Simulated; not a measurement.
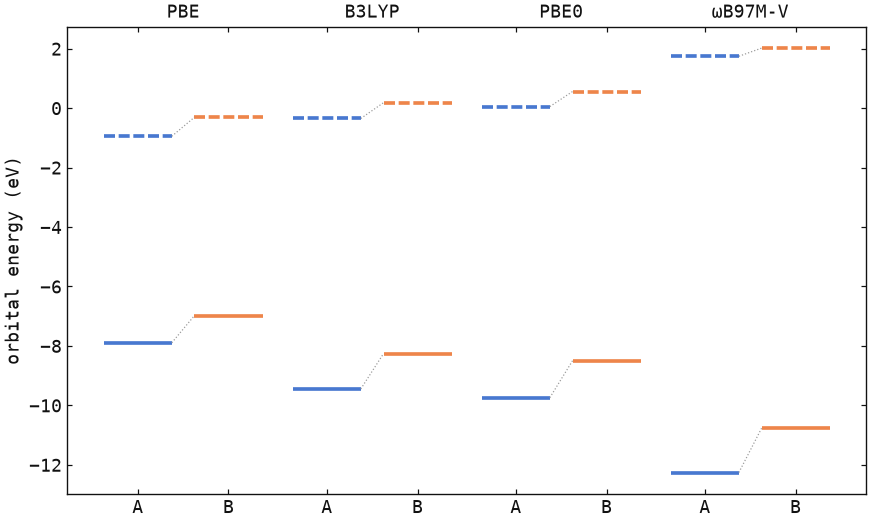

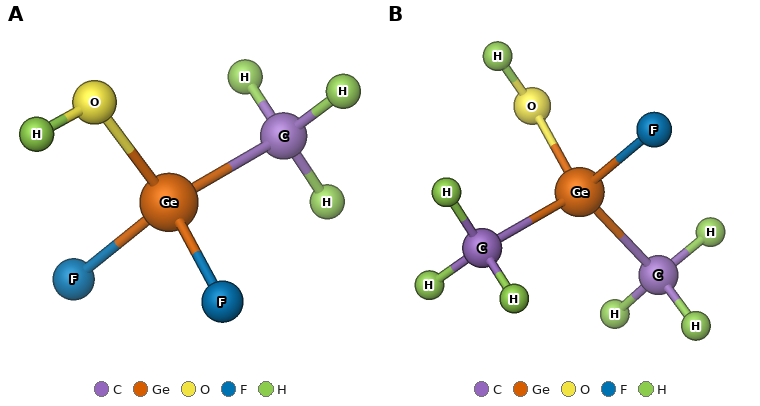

One change: A, CH₄F₂GeO (SMILES [CH3][Ge]([OH])([F])[F]), becomes B, C₂H₇FGeO (SMILES [CH3][Ge]([CH3])([OH])[F]). F on Ge is replaced by CH₃. HOMO (solid) and LUMO (dashed) computed in def2-TZVPP at PBE0-D4/def2-TZVP geometries, both minima by their frequencies, gas phase. Empty levels above zero depend strongly on the basis.

### What does the change do to HOMO and LUMO?

PBE: the HOMO rises by 0.92 eV, the LUMO rises by 0.64 eV, and the separation goes from 6.95 to 6.67 eV. B3LYP: the HOMO rises by 1.19 eV, the LUMO rises by 0.53 eV, and the separation goes from 9.10 to 8.44 eV. PBE0: the HOMO rises by 1.24 eV, the LUMO rises by 0.51 eV, and the separation goes from 9.79 to 9.06 eV. ωB97M-V: the HOMO rises by 1.49 eV, the LUMO rises by 0.27 eV, and the separation goes from 14.00 to 12.79 eV.

### Do the functionals agree on the effect?

They agree on the direction for both levels; the HOMO shift lies between 0.92 and 1.49 eV and the LUMO shift between 0.27 and 0.64 eV, while the separations themselves differ by up to 7.1 eV between functionals.
